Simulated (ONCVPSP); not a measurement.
# Pseudopotential generation for Ga: ONCV, PBE

Task: generate the file, and judge it by its errors in other configurations, its logarithmic derivatives, its ghosts and its cutoff.

Program: ONCVPSP 4.0.1.1 (patched build). Reference atom: PBE, scalar-relativistic, spherical and spin-unpolarised. All values are calculated.

**1. Starting point**

Typed settings, in words:

| Property | Result |
| --- | --- |
| element | gallium (Ga, Z = 31) |
| type | optimised norm-conserving Vanderbilt (ONCV) |
| frozen core | [Ne] |
| valence charge | 21 |
| reference configuration | 3s2 3p6 3d10 4s2 4p1 |
| partial waves | 3s+4s: rc 1.25 bohr, ncon 4, nbas 7, qcut 8 1/bohr, 2 projectors; 3p+4p: rc 1.25 bohr, ncon 3, nbas 7, qcut 13 1/bohr, 3 projectors, debl 1.9 Ha; 3d: rc 0.75 bohr, ncon 4, nbas 9, qcut 22.6 1/bohr, 2 projectors, debl 3.8 Ha |
| local potential | polynomial inside 0.50 bohr (lpopt 5, dvloc0 0 Ha) |
| core correction | polynomial model core, fcfact 0.25 |

An earlier all-electron run gives the scale for the radii.

All-electron outer shells of the reference configuration (PBE, scalar-relativistic, ld1.x):

| shell | level (eV) | outermost node (bohr) | outermost maximum (bohr) |
| --- | --- | --- | --- |
| 2s | -1262.33 | 0.07 | 0.18 |
| 2p | -1098.84 | – | 0.15 |
| 3s | -148.13 | 0.27 | 0.56 |
| 3p | -98.86 | 0.24 | 0.56 |
| 3d | -19.15 | – | 0.53 |
| 4s | -8.95 | 0.81 | 1.90 |
| 4p | -2.58 | 0.87 | 2.53 |

**2. Generation**

Ga.dat reads:

```
# ATOM AND REFERENCE CONFIGURATION
# atsym  z   nc   nv     iexc    psfile
  Ga 31.00    3    5        4      upf
#
#   n    l    f
    1    0    2.00
    2    0    2.00
    2    1    6.00
    3    0    2.00
    3    1    6.00
    3    2   10.00
    4    0    2.00
    4    1    1.00
#
# PSEUDOPOTENTIAL AND OPTIMIZATION
# lmax
    2
#
#   l,   rc,      ep,       ncon, nbas, qcut
    0    1.25    0.00    4    7    8.00
    1    1.25    0.00    3    7   13.00
    2    0.75    0.00    4    9   22.60
#
# LOCAL POTENTIAL
# lloc, lpopt,  rc(5),   dvloc0
    4    5    0.50    0.00
#
# VANDERBILT-KLEINMAN-BYLANDER PROJECTORs
# l, nproj, debl
    0    2    2.00
    1    3    1.90
    2    2    3.80
#
# MODEL CORE CHARGE
# icmod, fcfact, rcfact
    1    0.25    0.00
#
# LOG DERIVATIVE ANALYSIS
# epsh1, epsh2, depsh
   -7.00    5.00    0.04
#
# OUTPUT GRID
# rlmax, drl
    6.00    0.01
#
# TEST CONFIGURATIONS
# ncnf
    4
# nvcnf
#   n    l    f
    5
    3    0    2.00
    3    1    6.00
    3    2   10.00
    4    0    2.00
    4    1    0.00
#
    5
    3    0    2.00
    3    1    6.00
    3    2   10.00
    4    0    1.00
    4    1    0.00
#
    5
    3    0    2.00
    3    1    6.00
    3    2   10.00
    4    0    0.00
    4    1    0.00
#
    5
    3    0    2.00
    3    1    6.00
    3    2   10.00
    4    0    1.00
    4    1    1.00
#
```

Launch:

```sh
oncvpsp.x < Ga.dat > Ga.out
```

Output in Ga.out (without the consistency checks and plot data):

```text
ONCVPSP  (Optimized Norm-Conservinng Vanderbilt PSeudopotential)
scalar-relativistic version 4.0.1.1, modified

#   n    l    f        energy (Ha)
    1    0    2.00    -3.7594425E+02
    2    0    2.00    -4.6389588E+01
    2    1    6.00    -4.0381495E+01
    3    0    2.00    -5.4435284E+00
    3    1    6.00    -3.6330117E+00
    3    2   10.00    -7.0391502E-01
    4    0    2.00    -3.2885947E-01
    4    1    1.00    -9.4783800E-02

Reference configufation results
  iterations    31
  all-electron total energy (Ha)   -1.94393780D+03

Begin loop to  construct optimized pseudo wave functions
and semi-local pseudopoentials for all angular momenta

Calculating optimized projector #   1

 for l=   0

    Fraction of norm inside rc  0.978206
    Optimizing pswf for qcut=   8.01 a_B^-1,  ecut=  32.06 Ha
    Residual kinetic energy error=  1.32D-05 Ha

    Energy error per electron        Cutoff
         Ha          eV             Ha
         0.01000     0.27211       15.84
         0.00100     0.02721       20.06
         0.00010     0.00272       23.54
         0.00001     0.00027       45.49

Calculating optimized projector #   2

 for l=   0

    Fraction of norm inside rc  0.074746
    Optimizing pswf for qcut=   8.01 a_B^-1,  ecut=  32.06 Ha
    Residual kinetic energy error=  9.99D-05 Ha

    Energy error per electron        Cutoff
         Ha          eV             Ha
         0.01000     0.27211       11.66
         0.00100     0.02721       16.06
         0.00010     0.00272       32.05
         0.00001     0.00027       97.58

   Wellstate for l =  1  n =  5
     eigenvalue =   1.8052
     asymptotic potential =   2.3052
     half-point radius =  2.9250

Calculating optimized projector #   1

 for l=   1

    Fraction of norm inside rc  0.961208
    Optimizing pswf for qcut=  13.00 a_B^-1,  ecut=  84.49 Ha
    Residual kinetic energy error=  7.61D-09 Ha

    Energy error per electron        Cutoff
         Ha          eV             Ha
         0.01000     0.27211       41.46
         0.00100     0.02721       51.79
         0.00010     0.00272       60.77
         0.00001     0.00027       68.15

Calculating optimized projector #   2

 for l=   1

    Fraction of norm inside rc  0.024499
    Optimizing pswf for qcut=  13.00 a_B^-1,  ecut=  84.49 Ha
    Residual kinetic energy error=  9.02D-10 Ha

    Energy error per electron        Cutoff
         Ha          eV             Ha
         0.01000     0.27211       26.16
         0.00100     0.02721       38.90
         0.00010     0.00272       50.15
         0.00001     0.00027       59.73

Calculating optimized projector #   3

 for l=   1

    Fraction of norm inside rc  0.078812
    Optimizing pswf for qcut=  13.00 a_B^-1,  ecut=  84.49 Ha
    Residual kinetic energy error=  5.25D-09 Ha

    Energy error per electron        Cutoff
         Ha          eV             Ha
         0.01000     0.27211       33.43
         0.00100     0.02721       45.27
         0.00010     0.00272       56.04
         0.00001     0.00027       64.93

   Wellstate for l =  2  n =  5
     eigenvalue =   3.0961
     asymptotic potential =   3.5961
     half-point radius =  2.6267

Calculating optimized projector #   1

 for l=   2

    Fraction of norm inside rc  0.544862
    Optimizing pswf for qcut=  22.62 a_B^-1,  ecut= 255.76 Ha
    Residual kinetic energy error=  2.21D-07 Ha

    Energy error per electron        Cutoff
         Ha          eV             Ha
         0.01000     0.27211      150.04
         0.00100     0.02721      181.70
         0.00010     0.00272      207.08
         0.00001     0.00027      227.13

Calculating optimized projector #   2

 for l=   2

    Fraction of norm inside rc  0.047457
    Optimizing pswf for qcut=  22.62 a_B^-1,  ecut= 255.76 Ha
    Residual kinetic energy error=  1.08D-07 Ha

    Energy error per electron        Cutoff
         Ha          eV             Ha
         0.01000     0.27211      127.34
         0.00100     0.02721      165.59
         0.00010     0.00272      196.41
         0.00001     0.00027      220.89

Construct Vanderbilt / Kleinmman-Bylander projectors

B matrix Hermiticity error, ll=   0
   1   2    7.5509E-04

  Orthonormal projector coefficients  3.0914E+01  2.9090E+00

B matrix Hermiticity error, ll=   1
   1   2    3.0952E-04
   1   3   -7.5946E-04
   2   3    5.7261E-05

  Orthonormal projector coefficients  2.4980E+01  4.3537E+00 -1.5491E-01

B matrix Hermiticity error, ll=   2
   1   2   -5.6018E-04

  Orthonormal projector coefficients -1.5434E+01 -3.8313E+00

Model core correction analysis
  based on d2Exc/dn_idn_j

d2excae - all-electron derivatives

   -4.519013D-02   -4.208463D-02   -3.215231D-02   -1.798671D-03
   -7.531381D-04
   -4.211065D-02   -4.064042D-02   -3.150450D-02   -1.744640D-03
   -7.292657D-04
   -3.230867D-02   -3.166340D-02   -2.881125D-02   -1.608210D-03
   -5.811202D-04
   -2.107187D-03   -2.145962D-03   -2.136086D-03   -3.662084D-04
   -8.093089D-05
   -8.497751D-04   -8.571717D-04   -7.597464D-04   -1.072084D-04
   -2.955312D-05

d2excps - pseudofunction derivatives with no core correction

   -5.549020D-02   -4.197001D-02   -3.610223D-02   -2.790797D-03
   -8.607724D-04
   -4.199670D-02   -4.120821D-02   -3.487345D-02   -1.685058D-03
   -7.444498D-04
   -3.625947D-02   -3.503222D-02   -3.120106D-02   -1.792567D-03
   -6.828108D-04
   -3.099137D-03   -2.086294D-03   -2.320387D-03   -4.399563D-04
   -8.385831D-05
   -9.574071D-04   -8.723210D-04   -8.614069D-04   -1.101403D-04
   -3.031719D-05

rms 2nd derivative error    2.593483E-03

Polynomial model core charge

d2excps - pseudofunction derivatives with core correction

   -4.058442D-02   -3.900627D-02   -3.342237D-02   -1.663748D-03
   -7.451370D-04
   -3.903205D-02   -4.033342D-02   -3.373729D-02   -1.455490D-03
   -7.054643D-04
   -3.357842D-02   -3.389609D-02   -2.977647D-02   -1.594208D-03
   -6.374298D-04
   -1.972171D-03   -1.856724D-03   -2.122023D-03   -3.552963D-04
   -7.519309D-05
   -8.417361D-04   -8.333349D-04   -8.160237D-04   -1.014750D-04
   -2.874839D-05

rms 2nd derivative error    1.477836E-03

Pseudoatom total energy -260.277690

Diagnostic tests using Vanderbilt-Kleinman-Bylander pseudopotentials
  1 or more projectors used as specified by nproj input data

   l    rcore       rmatch      e in        delta e   norm test  slope test

   0   1.2502821   1.2882434  -5.4435284   0.0000087   1.0002769   1.0002411
   0   1.2502821   1.2882434  -0.3288595   0.0000060   1.0000408   1.0000312

   1   1.2502821   1.2882434  -3.6330117  -0.0000338   1.0002375   1.0002246
   1   1.2502821   1.2882434  -0.0947838   0.0000070   1.0000812   1.0000546
   1   1.2502821   1.2882434   1.8052162   0.0000378   1.0003424   1.0003424

   2   0.7519339   0.7747642  -0.7039150  -0.0000175   1.0001973   1.0001639
   2   0.7519339   0.7747642   3.0960850  -0.0001410   1.0006110   1.0006110

 Testing for bound ghosts
   n   l    E NL Schr. Eq   E Basis Diag.   E Cutoff

   1   0       -5.443520       -5.443506    122.10
   2   0       -0.328853       -0.235900    122.10

   2   1       -3.633045       -3.633037    194.83
   3   1       -0.094777        0.120741    194.83

   3   2       -0.703932       -0.662681    782.91

 Testing for highly-localized positive-energy ghosts
       l    <radius>/rc     E Basis Diag.   E Cutoff

       0        0.779550        8.519313    122.10  WARNING - GHOST(+)

Test configuration 0

   n   l     f        eae           eps        diff
   1   0  2.0000 -375.94425129
   2   0  2.0000  -46.38958798
   2   1  6.0000  -40.38149478
   3   0  2.0000   -5.44352838   -5.44351966    8.73D-06
   3   1  6.0000   -3.63301169   -3.63304549   -3.38D-05
   3   2 10.0000   -0.70391502   -0.70393248   -1.75D-05
   4   0  2.0000   -0.32885947   -0.32885345    6.02D-06
   4   1  1.0000   -0.09478380   -0.09477678    7.02D-06

    Total energies and differences
      AE_ref= -1.94393780D+03  AE_tst= -1.94393780D+03  dif=  0.00D+00
      PS_ref= -2.60277690D+02  PS_tst= -2.60277690D+02  dif=  4.72D-12
      PSP excitation error= -4.72D-12

Test configuration 1

   n   l     f        eae           eps        diff
   1   0  2.0000 -376.25088414
   2   0  2.0000  -46.69347132
   2   1  6.0000  -40.68571976
   3   0  2.0000   -5.74784119   -5.74753448    3.07D-04
   3   1  6.0000   -3.93746457   -3.93743378    3.08D-05
   3   2 10.0000   -1.00775638   -1.00777131   -1.49D-05
   4   0  2.0000   -0.60019325   -0.60017111    2.21D-05

    Total energies and differences
      AE_ref= -1.94393780D+03  AE_tst= -1.94372876D+03  dif=  2.09D-01
      PS_ref= -2.60277690D+02  PS_tst= -2.60068636D+02  dif=  2.09D-01
      PSP excitation error= -1.61D-05

Test configuration 2

   n   l     f        eae           eps        diff
   1   0  2.0000 -376.70002363
   2   0  2.0000  -47.13262576
   2   1  6.0000  -41.12570041
   3   0  2.0000   -6.19075951   -6.19040913    3.50D-04
   3   1  6.0000   -4.38038008   -4.38021104    1.69D-04
   3   2 10.0000   -1.44638641   -1.44658227   -1.96D-04
   4   0  1.0000   -0.95804225   -0.95800024    4.20D-05

    Total energies and differences
      AE_ref= -1.94393780D+03  AE_tst= -1.94295231D+03  dif=  9.85D-01
      PS_ref= -2.60277690D+02  PS_tst= -2.59292132D+02  dif=  9.86D-01
      PSP excitation error= -6.75D-05

Test configuration 3

psatom: WARNING lschvkbb convergence error n,l,iter=   3   1   4
ea(ii),et,emin,emax -1.031110E-01 -1.134221E-01 -1.134221E-01 -1.134221E-01
run_config: WARNING for fully non-local PS atom, stg. 1
 WARNING no output for configuration 4

Test configuration 4

   n   l     f        eae           eps        diff
   1   0  2.0000 -376.32065050
   2   0  2.0000  -46.75986497
   2   1  6.0000  -40.75221099
   3   0  2.0000   -5.81717299   -5.81723246   -5.95D-05
   3   1  6.0000   -4.00670842   -4.00667633    3.21D-05
   3   2 10.0000   -1.07488577   -1.07504659   -1.61D-04
   4   0  1.0000   -0.64029182   -0.64028292    8.90D-06
   4   1  1.0000   -0.36536893   -0.36534485    2.41D-05

    Total energies and differences
      AE_ref= -1.94393780D+03  AE_tst= -1.94345782D+03  dif=  4.80D-01
      PS_ref= -2.60277690D+02  PS_tst= -2.59797671D+02  dif=  4.80D-01
      PSP excitation error= -4.09D-05
```

Wall time 5.6 s (1 thread of Neoverse-V1, shared host).

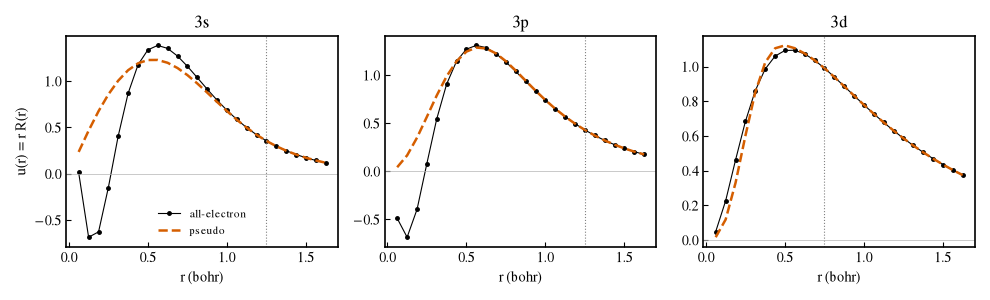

Bound waves of the atom and their pseudo partners (3s, 3p, 3d), with the matching radii dotted. The curves join 26 sampled radii, too few to resolve the innermost nodes.

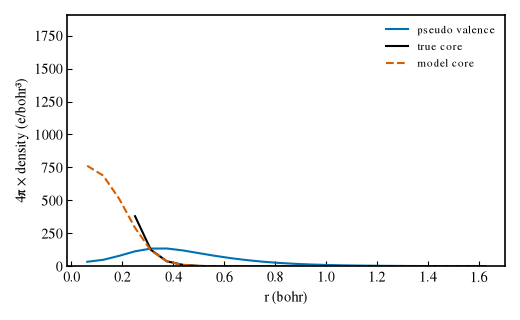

Valence density, true core and model core. The true core is left out near the nucleus, where the program caps it.

**3. The configuration tests of the same run**

1 test gave no usable energy difference (3s2 3p6 3d10 4s0 4p0).

The tests as a table, with energies relative to 3s2 3p6 3d10 4s2 4p1.

| valence configuration | charge | ΔE all-electron (eV) | error AE − PS (meV) |
| --- | --- | --- | --- |
| 3s2 3p6 3d10 4s2 4p0 | +1 | 5.688 | -0.4 |
| 3s2 3p6 3d10 4s1 4p0 | +2 | 26.817 | -1.8 |
| 3s2 3p6 3d10 4s1 4p1 | +1 | 13.061 | -1.1 |

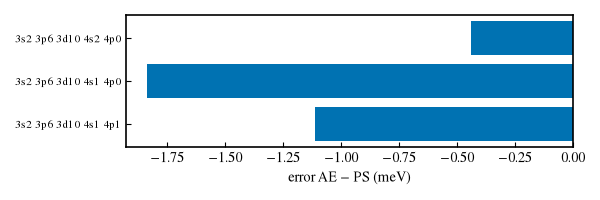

Error of the potential in each test configuration.

**4. Scattering by logarithmic derivatives**

Taken from the files of the generation run. The phase is arctan(r·R′/R) of the radial function R, unwrapped, with energies in Ha. A pole is an energy at which the radial function vanishes at the test radius. The pseudo phase is shifted by a multiple of π to meet the all-electron one at the reference energy. Levels narrower than the energy grid can be missing from the poles. The last column is the largest difference on the grid between −0.5 and +0.5 Ha.

```tsv
channel	radius (bohr)	reference (Ha)	poles AE	poles PS	window around the reference with phases within 0.05 rad (Ha)	largest difference near zero (rad)
s	1.27	-0.33	-5.10	-5.10	the whole range	0.000
p	1.27	-0.09	-3.17	-3.17	the whole range	0.000
d	0.76	-0.70	4.17	4.17	the whole range	0.000
```

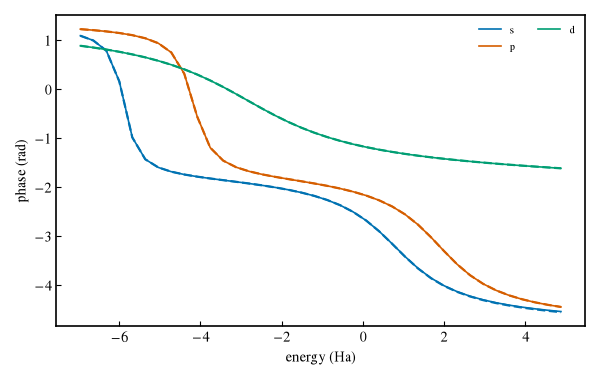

All-electron (solid) and pseudo (dashed) phases against energy.

**5. Convergence and ghost test**

Read off the output, the cutoffs (Ha) at which the residual kinetic energy of the hardest occupied pseudo-wave falls to 1 and 0.1 mHa per electron: 182 Ha and 207 Ha.

The program's own ghost test: no bound ghost flagged; GHOST(+) flagged for s at 231.8 eV.

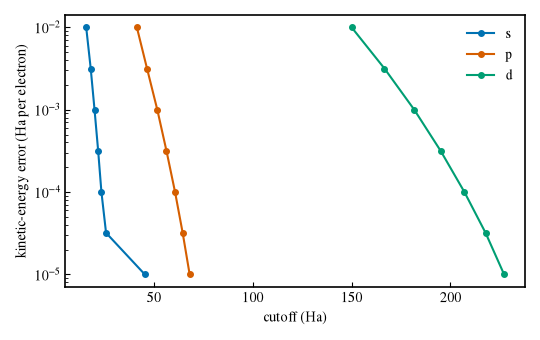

Convergence profile of the first projector's wave in each channel.

**6. Results**

```
                                                quantity                                                 value
  cutoffs for 1 and 0.1 mHa per electron, occupied waves                                     182 Ha and 207 Ha
                                            bound ghosts                                            none found
                                          GHOST(+) flags                                           s at 232 eV
                            largest test error (AE − PS)  -1.8 meV, for 3s2 3p6 3d10 4s1 4p0 (1 test unsolved)
largest phase difference near zero energy, channels read                                             0.000 rad
 rms error of d²Exc/dn², without and with the model core                                     2.59 and 1.48 mHa
```

In words: By total energies transferability is very good where solved: the largest error is 1.8 meV on 26.8 eV, for 3s2 3p6 3d10 4s1 4p0. Of the tests 1 gave no usable energy difference, which is a warning in itself. It counts as very hard, with 182 Ha needed at the looser tolerance. At the looser tolerance the 3d wave is the slowest; 3p needs 52 Ha. The program's ghost test flags no bound state. Near zero energy the phases of the channels with partial waves agree within 0.001 rad. The program also flags highly localised states, GHOST(+) (s).
